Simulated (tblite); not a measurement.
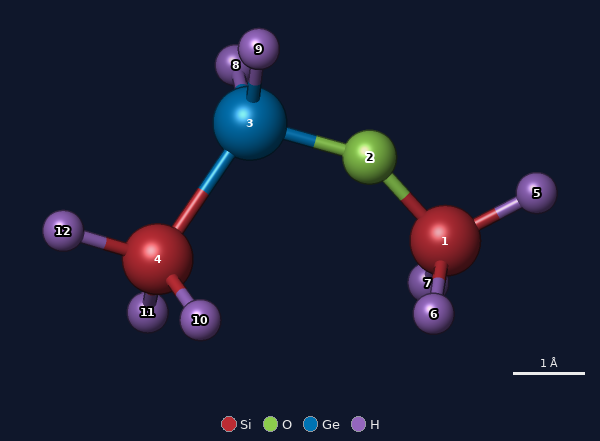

Fig. 1: The starting structure (ball-and-stick view, seen at a tilt; atoms are numbered from 1 in the order of the input). Sticks mark near contacts. Bond lengths as drawn: Ge–H 1.52 to 1.53 Å, Ge–O 1.77 Å, Ge–Si 2.35 Å, H–Si 1.46 to 1.47 Å and O–Si 1.61 Å.

Molecular dynamics of GeSi2H8O (part 1 of 2)

The run: molecular dynamics of GeSi2H8O, SMILES [SiH3][O][GeH2][SiH3]. Method and program: GFN2-xTB Langevin dynamics, gas phase (tblite 0.8.0).

Input file
```
{"job": {"kind": "md", "xc": "GFN2-xTB", "basis": "xTB", "temperature": 200, "steps": 2000, "every": 50}, "charge": 0, "multiplicity": 1}
Si    -2.141357     0.516910     0.242999
O     -1.077639    -0.671801     0.490457
Ge     0.572262    -1.268297     0.296286
Si     1.978888     0.538897    -0.212234
H     -3.372587     0.015030     0.843810
H     -1.654387     1.736508     0.897911
H     -2.279590     0.765146    -1.195898
H      0.368792    -2.372815    -0.736017
H      0.737028    -2.021311     1.609556
H      1.722025     1.667515     0.684909
H      1.773380     0.969350    -1.597802
H      3.374383     0.124180    -0.055845
```

The first line tells a small driver script what to run in tblite; the rest is the geometry in Å.

Run on 1 CPU thread, shared host.

Run as:
```bash
OMP_NUM_THREADS=1 python <driver script> task.json out
```

The program's output
```
t/fs     T/K      E/eV
    0.0   174.3   -370.47130
   25.0   172.6   -370.28747
   50.0   168.0   -370.16621
   75.0   260.3   -370.21408
  100.0   269.6   -370.29353
  125.0   142.4   -370.14189
  150.0   128.9   -370.14587
  175.0   210.7   -370.23702
  200.0   205.1   -370.18846
  225.0   264.9   -370.18666
  250.0   301.1   -370.23895
  275.0   210.2   -370.18689
  300.0   163.0   -370.16727
  325.0   191.6   -370.30468
  350.0   246.6   -370.31078
  375.0   173.5   -370.28325
  400.0   193.0   -370.23360
  425.0   189.9   -370.22146
  450.0   321.5   -370.22639
  475.0   226.6   -370.08554
  500.0   225.2   -370.11262
  525.0   264.9   -370.26170
  550.0   246.7   -370.27427
  575.0   218.2   -370.26400
  600.0   176.3   -370.26631
  625.0   190.6   -370.24618
  650.0   222.4   -370.24398
  675.0   174.9   -370.13773
  700.0   121.8   -370.18882
  725.0   171.9   -370.23868
  750.0   103.7   -370.18851
  775.0   179.2   -370.30989
  800.0   221.2   -370.34857
  825.0   142.7   -370.19651
  850.0   194.3   -370.18703
  875.0   228.9   -370.28508
  900.0   162.5   -370.19783
  925.0   228.6   -370.13612
  950.0   243.2   -370.12649
  975.0   247.9   -370.07712
 1000.0   182.7   -370.05426
```

Trajectory as extended XYZ (Å, eV, eV/Å), 41 frames, from step=0 to step=40
```
12
Properties=species:S:1:pos:R:3:forces:R:3 step=0 time_fs=0.0 energy=-370.47130 temperature=174.3
Si   -2.1414    0.5169    0.2430   -0.0053  -0.0042  -0.0058
O    -1.0776   -0.6718    0.4905    0.0046  -0.0033   0.0002
Ge    0.5723   -1.2683    0.2963   -0.0055  -0.0021  -0.0016
Si    1.9789    0.5389   -0.2122    0.0034  -0.0036  -0.0011
H    -3.3726    0.0150    0.8438    0.0000   0.0020   0.0007
H    -1.6544    1.7365    0.8979   -0.0011   0.0075   0.0016
H    -2.2796    0.7651   -1.1959    0.0041  -0.0027   0.0067
H     0.3688   -2.3728   -0.7360    0.0029  -0.0006   0.0001
H     0.7370   -2.0213    1.6096   -0.0038   0.0003   0.0014
H     1.7220    1.6675    0.6849   -0.0014   0.0004  -0.0020
H     1.7734    0.9694   -1.5978   -0.0007   0.0062   0.0009
H     3.3744    0.1242   -0.0558    0.0028  -0.0001  -0.0011
12
Properties=species:S:1:pos:R:3:forces:R:3 step=1 time_fs=25.0 energy=-370.28747 temperature=172.6
Si   -2.1324    0.5326    0.2490    0.7750   0.3183   0.8772
O    -1.1163   -0.7269    0.4534   -0.1537   0.4619   0.0833
Ge    0.5766   -1.2418    0.3062   -0.4814  -0.1481  -0.2671
Si    1.9263    0.5391   -0.1889    0.8706   0.7821  -0.0403
H    -3.2160    0.3263    1.2017   -0.0191  -0.1533  -0.0885
H    -1.4816    1.8520    0.5708   -0.0770  -0.4735   0.0135
H    -2.4303    0.6321   -1.1382   -0.3561  -0.0988  -0.8230
H     0.4121   -2.2111   -0.8610    0.0804  -0.1395   0.2123
H     0.7505   -1.9744    1.5871   -0.0274  -0.4178   0.3219
H     1.7536    1.7499    0.6492    0.0083  -0.3223  -0.1041
H     1.5027    0.8635   -1.5406    0.0160   0.2228  -0.3177
H     3.4019    0.2676   -0.2697   -0.6355  -0.0317   0.1324
12
Properties=species:S:1:pos:R:3:forces:R:3 step=2 time_fs=50.0 energy=-370.16621 temperature=168.0
Si   -2.1417    0.5358    0.2641   -1.9276  -0.1692  -0.6386
O    -1.0985   -0.6284    0.4950    0.5774  -0.9900   0.1291
Ge    0.5642   -1.2350    0.3190   -0.2908  -0.1041   0.3982
Si    1.8736    0.6712   -0.2074   -0.4215  -0.2015  -0.4861
H    -3.0962    0.5031    1.4150    0.4998   0.1541  -0.3032
H    -1.3058    1.7005    0.0941   -0.0273   0.6016  -0.0895
H    -3.0316    0.1781   -0.9742    0.8172   0.3906   0.8095
H     0.3736   -2.4725   -0.5352   -0.0437   0.0218  -0.4046
H     0.6306   -1.9974    1.6656    0.1897   0.3426  -0.0412
H     1.7846    1.5565    0.9400   -0.0182   0.2646   0.0568
H     1.6393    1.3334   -1.5358   -0.0585  -0.2694   0.6254
H     3.1686    0.0522   -0.2528    0.7035  -0.0412  -0.0558
12
Properties=species:S:1:pos:R:3:forces:R:3 step=3 time_fs=75.0 energy=-370.21408 temperature=260.3
Si   -2.2138    0.5724    0.2351    0.3313   0.2954   0.4694
O    -1.1060   -0.5783    0.5720   -0.2699   0.3654  -0.1709
Ge    0.5092   -1.2289    0.3309    0.8826   1.1593  -0.2636
Si    1.8682    0.7471   -0.2022    0.0183  -0.5032  -0.4318
H    -2.6228    1.0106    1.5808   -0.1182  -0.2134  -0.1729
H    -1.8243    1.8509   -0.4293    0.2845  -0.4188   0.0534
H    -3.1481   -0.0579   -0.6673   -0.3001  -0.2077  -0.0777
H     0.2948   -2.3913   -0.6362   -0.0258  -0.0227   0.1308
H     0.9107   -1.7662    1.7076   -0.2599  -0.2011  -0.0575
H     1.8759    1.7133    0.8727   -0.1843   0.1934   0.4330
H     1.3798    1.4924   -1.3876    0.0590  -0.2728   0.1581
H     3.3234    0.4884   -0.3830   -0.4174  -0.1738  -0.0702
12
Properties=species:S:1:pos:R:3:forces:R:3 step=4 time_fs=100.0 energy=-370.29353 temperature=269.6
Si   -2.3014    0.5830    0.2339    0.6429  -0.2268  -0.3178
O    -1.1264   -0.4725    0.5703    0.0488  -0.1075   0.1470
Ge    0.5130   -1.1830    0.3363   -0.5805   0.2470   0.2153
Si    1.7821    0.7335   -0.2150    0.0791  -0.0190   0.1339
H    -2.5481    1.3924    1.4179    0.1040   0.1826   0.0862
H    -1.7073    1.3005   -0.9191   -0.4407   0.1736   0.1511
H    -3.5091   -0.1723   -0.0600   -0.0933  -0.0782  -0.1641
H     0.1502   -2.2527   -0.6841    0.1271  -0.0557  -0.0847
H     0.5044   -1.9383    1.6549    0.2183  -0.0552   0.0359
H     1.6680    1.7171    0.9200    0.1963  -0.4204  -0.5538
H     1.0602    1.2244   -1.4050    0.2504   0.1099   0.1227
H     3.1864    0.3541   -0.5893   -0.5524   0.2496   0.2285
12
Properties=species:S:1:pos:R:3:forces:R:3 step=5 time_fs=125.0 energy=-370.14189 temperature=142.4
Si   -2.3665    0.5631    0.2016   -0.7659  -0.5944   1.0637
O    -1.1451   -0.4230    0.6010   -0.0195  -0.4051  -0.1853
Ge    0.4778   -1.1591    0.3631   -0.1950   0.2659   0.0291
Si    1.6492    0.7485   -0.2258   -0.1614   0.8321   0.3508
H    -2.2651    1.7061    1.1518   -0.0700  -0.3585  -0.2003
H    -2.3429    1.1078   -1.1295    0.1747   0.0509  -0.5473
H    -3.6297   -0.3001    0.3776    0.8550   0.6311  -0.0937
H     0.5079   -2.1685   -0.7823   -0.3836  -0.0608  -0.2127
H     0.7006   -2.1467    1.5119   -0.2049   0.3076   0.1384
H     1.8801    1.7521    0.8344   -0.2167  -0.1739  -0.0484
H     1.1304    1.4894   -1.3904   -0.0256  -0.2328   0.1094
H     2.9476    0.2382   -0.4882    1.0129  -0.2620  -0.4037
12
Properties=species:S:1:pos:R:3:forces:R:3 step=6 time_fs=150.0 energy=-370.14587 temperature=128.9
Si   -2.3930    0.4954    0.1914    0.7440   1.6493  -1.0942
O    -1.1803   -0.4501    0.5789    0.5117  -0.2418   0.3713
Ge    0.4506   -1.1565    0.3762   -0.7147  -0.3704   0.2685
Si    1.6491    0.7693   -0.2146    1.0700  -0.4003  -0.3136
H    -2.2223    1.8350    0.8542   -0.0143  -0.4843  -0.1932
H    -2.3145    0.7304   -1.3056   -0.1573  -0.0737   0.6280
H    -3.5769   -0.1373    0.5968   -1.0787  -0.6325   0.3605
H    -0.1107   -2.2504   -0.5931    0.5833   0.0749   0.2987
H     0.5139   -1.7292    1.8332    0.1370  -0.0688  -0.4794
H     1.6557    1.6790    0.9029    0.1067   0.2307   0.4400
H     0.7886    1.3229   -1.2090   -0.3619   0.4016  -0.6739
H     3.0588    0.6398   -0.7794   -0.8258  -0.0847   0.3872
12
Properties=species:S:1:pos:R:3:forces:R:3 step=7 time_fs=175.0 energy=-370.23702 temperature=210.7
Si   -2.4320    0.4685    0.1784    0.2018  -1.5931   0.5032
O    -1.1802   -0.4813    0.6385   -0.3903  -0.0797  -0.1005
Ge    0.4407   -1.1456    0.4377    0.2745   0.1168  -0.7980
Si    1.6095    0.7658   -0.2448    0.0691  -0.0147  -0.7136
H    -2.1908    1.6993    0.8261    0.1276   1.0606   0.4302
H    -2.5162    0.5609   -1.2479    0.0432   0.1064  -0.6725
H    -3.6069   -0.2427    0.6970    0.0327   0.0905  -0.0169
H     0.3757   -2.4813   -0.3599   -0.2539   0.3191   0.0629
H     0.8580   -1.6522    1.7754   -0.1533  -0.1297   0.5987
H     1.7256    1.4847    1.0293    0.0563   0.2641  -0.1845
H     0.8388    1.4724   -1.3486    0.4457  -0.2518   0.6949
H     2.9762    0.4720   -0.7724   -0.4534   0.1115   0.1962
12
Properties=species:S:1:pos:R:3:forces:R:3 step=8 time_fs=200.0 energy=-370.18846 temperature=205.1
Si   -2.4365    0.4526    0.2114   -0.4335   0.0826  -0.1272
O    -1.2471   -0.5811    0.6202   -0.7143   0.6919  -0.0558
Ge    0.4538   -1.1034    0.5151   -1.0347  -0.1558   0.9000
Si    1.5868    0.7278   -0.2681    0.3616   1.0593   0.3354
H    -2.2834    1.8659    0.7362    0.1361  -0.7473  -0.0356
H    -2.4417    0.6296   -1.2785    0.0160  -0.1703   0.4563
H    -3.7542   -0.1323    0.6960    0.9180   0.2417  -0.2294
H     0.1966   -2.2808   -0.3362    0.1274  -0.5866  -0.5695
H     0.4792   -1.7698    1.9087    0.2941   0.2620  -0.1804
H     1.9986    1.6648    0.8109   -0.2817  -0.2017  -0.1418
H     0.9973    1.5305   -1.3478   -0.1084  -0.2282   0.0932
H     2.8334    0.1646   -0.6833    0.7194  -0.2476  -0.4450
12
Properties=species:S:1:pos:R:3:forces:R:3 step=9 time_fs=225.0 energy=-370.18666 temperature=264.9
Si   -2.3828    0.4243    0.1948   -0.1564   1.0890  -0.2183
O    -1.3571   -0.6988    0.6419    1.3911  -0.9742   0.2200
Ge    0.4054   -1.0956    0.6071    0.4884  -0.1820  -0.5163
Si    1.6913    0.7334   -0.3031    0.0315  -0.6850   0.1515
H    -2.0258    1.6535    0.9554   -0.1270  -0.1498  -0.3174
H    -2.3472    0.6282   -1.2651    0.0355   0.0742   0.1603
H    -3.6239   -0.1338    0.6352   -0.6186  -0.1743   0.1450
H     0.5340   -2.3610   -0.4278   -0.2773   0.4857   0.7293
H     0.6500   -1.6101    2.0569   -0.2052  -0.0647  -0.3374
H     1.9250    1.7490    0.7120    0.1364   0.1252   0.0817
H     0.7305    1.1911   -1.2671   -0.2737   0.4449  -0.5099
H     2.9442    0.4023   -1.0492   -0.4246   0.0109   0.4115
12
Properties=species:S:1:pos:R:3:forces:R:3 step=10 time_fs=250.0 energy=-370.23895 temperature=301.1
Si   -2.3052    0.4558    0.2168    0.2197  -0.7486   0.2752
O    -1.3219   -0.7677    0.5958   -0.1426   0.2864   0.0453
Ge    0.3965   -1.1020    0.6952    0.3046  -0.3067  -0.4256
Si    1.6786    0.6784   -0.3147   -0.2150   0.0553  -0.3167
H    -1.9437    1.6441    0.9022    0.2477   0.8538   0.6160
H    -2.1658    0.7197   -1.1658    0.0610   0.2092  -1.1928
H    -3.5833   -0.0627    0.5580   -0.7467  -0.2426   0.2259
H     0.2546   -2.5768    0.1461    0.3322   0.5450   0.2057
H     0.5643   -1.2611    2.1980    0.0332  -0.0919   0.1481
H     2.1044    1.7426    0.6623   -0.3643  -0.4188  -0.3926
H     0.8506    1.2302   -1.4825    0.6056  -0.2563   0.7884
H     2.9572    0.1026   -0.8046   -0.3353   0.1153   0.0229
12
Properties=species:S:1:pos:R:3:forces:R:3 step=11 time_fs=275.0 energy=-370.18689 temperature=210.2
Si   -2.2970    0.5245    0.2294    0.4858  -0.2986   0.3392
O    -1.3128   -0.7692    0.6038   -0.9619   0.9077  -0.4496
Ge    0.4109   -1.1349    0.7793   -0.1849   1.5127   0.1246
Si    1.6153    0.5483   -0.3048   -0.5261   0.4509   0.3190
H    -1.8392    1.7326    0.9920   -0.0717  -0.4083  -0.2721
H    -2.2032    0.8643   -1.2354   -0.0351  -0.3096   0.6174
H    -3.6641    0.1864    0.7147    0.5565  -0.0976  -0.2717
H     0.5034   -2.5607    0.5838   -0.0841  -1.2440  -0.3656
H     0.5783   -1.0080    2.2692    0.0225   0.0002   0.3436
H     1.8954    1.5611    0.7338    0.0751  -0.1359  -0.1985
H     1.0919    1.2381   -1.4814   -0.3219   0.0118   0.0347
H     2.7673   -0.0862   -0.8345    1.0459  -0.3894  -0.2210
12
Properties=species:S:1:pos:R:3:forces:R:3 step=12 time_fs=300.0 energy=-370.16727 temperature=163.0
Si   -2.2713    0.5226    0.2361   -1.5845   0.7798  -0.4304
O    -1.3546   -0.6976    0.6221    1.3930  -1.0574   0.3956
Ge    0.4139   -1.1626    0.8354   -1.0292  -0.9089  -0.1155
Si    1.6289    0.4234   -0.3144    0.9944  -0.6461  -0.7406
H    -1.8144    1.7564    0.9303   -0.1508  -0.2324  -0.2110
H    -2.2424    0.6845   -1.2525    0.0619   0.0968   0.4235
H    -3.6730    0.0691    0.6227    0.8436   0.3368  -0.1301
H     0.2359   -2.6870    0.4815    0.1599   0.5539   0.1903
H     0.5001   -1.0848    2.3456    0.0192  -0.1218   0.1541
H     2.0467    1.2800    0.7358    0.1321   0.9622   0.7205
H     0.7258    0.9711   -1.3018    0.0210   0.2498  -0.2648
H     2.9993    0.0122   -0.8246   -0.8604  -0.0127   0.0085
12
Properties=species:S:1:pos:R:3:forces:R:3 step=13 time_fs=325.0 energy=-370.30468 temperature=191.6
Si   -2.2924    0.5365    0.1966    0.8974  -0.3749   0.3278
O    -1.3024   -0.6464    0.7283   -0.1637   0.2128   0.0112
Ge    0.3622   -1.2246    0.8699    0.2069   0.4594   0.2637
Si    1.6846    0.3489   -0.3261   -0.1943   0.9906  -0.1214
H    -1.9098    1.7984    0.8070    0.0013   0.1848   0.1710
H    -2.1233    0.6475   -1.2229    0.0687   0.0869  -0.6963
H    -3.5846    0.0430    0.5217   -0.7482  -0.2142   0.2811
H     0.2457   -2.6040    0.2650   -0.0460  -0.2033  -0.0318
H     0.5065   -1.4788    2.4164   -0.0684   0.1085  -0.4969
H     2.1709    1.5774    0.4549   -0.2004  -0.9399  -0.3269
H     0.8741    0.9827   -1.4186    0.1262  -0.2738   0.4002
H     2.7529   -0.3167   -1.0768    0.1203  -0.0370   0.2182
12
Properties=species:S:1:pos:R:3:forces:R:3 step=14 time_fs=350.0 energy=-370.31078 temperature=246.6
Si   -2.2883    0.5295    0.1860    0.7178  -0.1109  -0.1923
O    -1.2840   -0.5425    0.9146   -0.8903   0.5154  -0.3335
Ge    0.2982   -1.2694    0.9140    0.6160   0.5319  -0.3900
Si    1.6444    0.2418   -0.3478    0.2332  -0.6164   0.5004
H    -1.9703    1.8718    0.7003   -0.0284  -0.1191   0.0645
H    -2.0940    0.6454   -1.3063   -0.0430  -0.2378   0.5778
H    -3.5922    0.0343    0.5528   -0.2652  -0.0633   0.0234
H     0.1022   -2.6175    0.2534   -0.1375  -0.1708  -0.0697
H     0.4871   -1.6247    2.3699   -0.0382   0.0377   0.1627
H     2.4851    1.1247    0.4845   -0.3598   0.0956  -0.1400
H     0.8716    0.8242   -1.4406    0.0421   0.1728   0.0851
H     2.6312   -0.6861   -0.8908    0.1534  -0.0350  -0.2883
12
Properties=species:S:1:pos:R:3:forces:R:3 step=15 time_fs=375.0 energy=-370.28325 temperature=173.5
Si   -2.2871    0.5436    0.2066    0.1883  -0.0209   0.5325
O    -1.3171   -0.4173    1.0981    0.1989   0.1267  -0.2003
Ge    0.2751   -1.3073    0.9561   -1.2150  -0.5036  -0.2936
Si    1.6199    0.0867   -0.3266   -0.2591   0.3495  -0.1402
H    -2.0662    1.9509    0.6869   -0.0882  -0.5859  -0.2378
H    -1.9303    0.3562   -1.1970    0.0298   0.1654  -0.1892
H    -3.6703    0.0705    0.3846    0.2227   0.0816   0.1181
H    -0.2664   -2.5910    0.1773    0.3215   0.3658   0.4254
H     0.4113   -1.7269    2.4211    0.0424   0.0268  -0.1566
H     2.1989    1.0232    0.6073    0.4834   0.2252   0.2713
H     0.7516    0.9499   -1.1334   -0.0091  -0.1391  -0.1570
H     2.5830   -0.5937   -1.1805    0.0846  -0.0913   0.0276
12
Properties=species:S:1:pos:R:3:forces:R:3 step=16 time_fs=400.0 energy=-370.23360 temperature=193.0
Si   -2.1994    0.5115    0.2684   -0.5985   0.0790  -0.0528
O    -1.2640   -0.3994    1.1867    0.8100  -0.6605   0.2689
Ge    0.2395   -1.3431    0.9740    0.4545   0.4043   1.0622
Si    1.6498    0.0299   -0.2629    1.3845   0.1485   0.1658
H    -1.8678    1.8758    0.5844    0.0660   0.5515   0.1603
H    -2.0046    0.3896   -1.1749   -0.0010  -0.2154  -0.1352
H    -3.4944    0.0591    0.7505   -0.2245   0.1022  -0.1611
H    -0.2834   -2.6200    0.4484   -0.2348  -0.6051  -0.2335
H     0.7043   -1.6946    2.4707   -0.4011   0.2026  -0.6833
H     2.6122    0.8683    0.6097   -0.7942  -0.5545  -0.5859
H     0.7988    0.8237   -1.1146   -0.1906   0.4296  -0.1872
H     2.5306   -0.7217   -1.2104   -0.2704   0.1179   0.3817
12
Properties=species:S:1:pos:R:3:forces:R:3 step=17 time_fs=425.0 energy=-370.22146 temperature=189.9
Si   -2.1787    0.4789    0.4018   -0.8886   1.1643  -1.0486
O    -1.1991   -0.4568    1.2138   -0.2820  -0.1484   0.7843
Ge    0.1998   -1.4167    1.0068    0.7423  -0.4420  -1.4839
Si    1.6785   -0.0241   -0.2804   -0.2529  -0.3944   0.1458
H    -1.7866    1.9087    0.7248   -0.2291  -0.7465  -0.1985
H    -2.0001    0.1547   -1.0513   -0.0431   0.2975   0.3449
H    -3.5789    0.1477    0.7334    0.3213   0.0748   0.1142
H    -0.3405   -2.7935    0.4897    0.0956   0.3701  -0.0462
H     0.4136   -1.7361    2.4049    0.3653  -0.1906   1.1692
H     2.5766    0.4880    0.7391    0.2945   0.1705   0.1261
H     1.0384    1.1341   -0.9333    0.0087  -0.2911   0.0490
H     2.4478   -0.8514   -1.2246   -0.1322   0.1357   0.0437
12
Properties=species:S:1:pos:R:3:forces:R:3 step=18 time_fs=450.0 energy=-370.22639 temperature=321.5
Si   -2.2788    0.5109    0.4718    1.0159  -0.5750   1.9295
O    -1.2409   -0.5244    1.3196   -0.7343   0.9254  -0.9501
Ge    0.2379   -1.4641    1.0037    0.0013   0.3225  -0.4177
Si    1.7275   -0.0989   -0.2369   -0.6316   0.7287   0.5034
H    -1.9040    1.8819    0.8628   -0.0175  -0.1721   0.1086
H    -2.2135    0.5090   -0.9456    0.1785  -0.2947  -0.9882
H    -3.5755    0.0791    0.9541   -0.1455  -0.0375   0.0622
H    -0.3828   -2.6915    0.3271    0.1641   0.0044   0.0701
H     0.7165   -1.9331    2.3638   -0.2094  -0.0134   0.1765
H     2.8098    0.5683    0.5237   -0.2111  -0.2945  -0.1116
H     0.9261    0.9728   -0.8675    0.0691  -0.0229   0.1950
H     2.1933   -0.8112   -1.3773    0.5205  -0.5710  -0.5777
12
Properties=species:S:1:pos:R:3:forces:R:3 step=19 time_fs=475.0 energy=-370.08554 temperature=226.6
Si   -2.3043    0.4886    0.6600   -0.0060  -0.5267  -1.5780
O    -1.2666   -0.5461    1.2728    1.1421  -0.9901   0.3633
Ge    0.2794   -1.4851    0.9780   -1.1858  -0.1531   1.8152
Si    1.7563   -0.2035   -0.1813    1.8630   0.6798   0.1114
H    -1.9841    1.7685    1.1939    0.2249   0.8644   0.1379
H    -2.0029    0.2929   -0.8366   -0.5469   0.5031   0.7022
H    -3.6166    0.0797    1.1084   -0.2904  -0.1381  -0.0589
H    -0.1300   -2.7235    0.2330   -0.2588  -0.2937  -0.1763
H     0.2943   -1.9660    2.4955    0.3299   0.1661  -0.7700
H     2.9400    0.3820    0.5948   -0.8577  -0.2655  -0.2102
H     1.1003    0.8781   -0.8787   -0.1923   0.2285  -0.1968
H     2.5126   -1.0640   -1.1004   -0.2219  -0.0748  -0.1398
12
Properties=species:S:1:pos:R:3:forces:R:3 step=20 time_fs=500.0 energy=-370.11262 temperature=225.2
Si   -2.2743    0.4208    0.7899   -1.2463   1.3612   0.6690
O    -1.2069   -0.6515    1.2526    0.2543  -0.2853   0.4325
Ge    0.2545   -1.5154    0.9972    0.2965  -0.5861  -1.6424
Si    1.8326   -0.2873   -0.2304   -0.7140  -0.9167  -1.2964
H    -1.8700    1.7896    1.2458    0.0119  -0.5042   0.1573
H    -2.5479    0.7035   -0.5880    0.1466  -0.2901  -0.8709
H    -3.5394   -0.0804    1.3714    0.3062   0.1120   0.0014
H    -0.3231   -2.8159    0.3652    0.1690   0.2657   0.1042
H     0.7644   -2.0006    2.2763    0.0378  -0.1655   1.0921
H     2.5961    0.3678    0.7403    1.1401   0.6253   1.0530
H     1.3037    0.8132   -1.0388   -0.1321  -0.1141  -0.1339
H     2.5991   -1.2415   -1.1075   -0.2701   0.4978   0.4341
```

Run time: the tblite run behind this (12 atoms in its input) took 26 s on one thread of AMD EPYC, with a peak memory of 0.18 GiB. The machine was shared with other jobs.
